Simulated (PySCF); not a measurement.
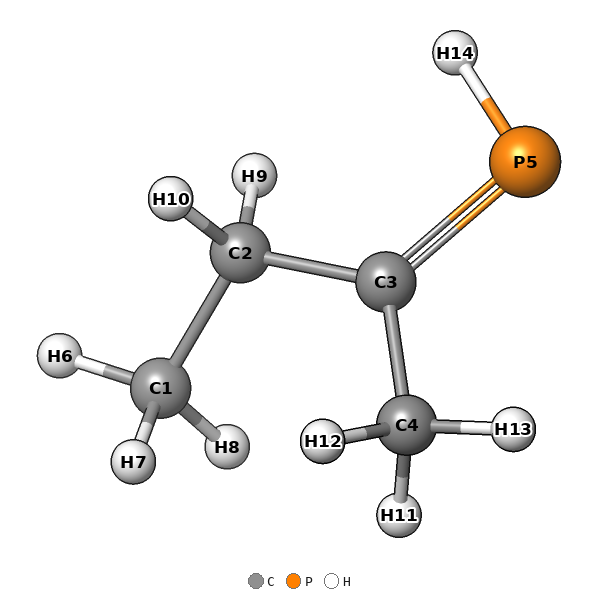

Geometry: a distorted geometry made from a computed GFN2-xTB structure, not a minimum. Properties computed with B3LYP/pcJ-1 indirect spin-spin coupling, non-relativistic, gas phase (PySCF 2.14.0). Isotopes: 13C, 1H, 31P.

Give the spin–spin coupling constants of these pairs, with the number of bonds between them: C3/P5, P5/H14, C2/P5, C1/P5, P5/H11, P5/H13, P5/H12.

```tsv
pair	bonds apart	J (Hz)
C3, P5	1	−40.5
P5, H14	1	120.8
C2, P5	2	−20.2
C1, P5	3	1.1
P5, H11	3	25.5
P5, H13	3	16.2
P5, H12	3	27.5
```

The B3LYP/pcJ-1 indirect spin-spin coupling run behind this (14 atoms in its input) took 58 s of wall time on one thread (processor not recorded).
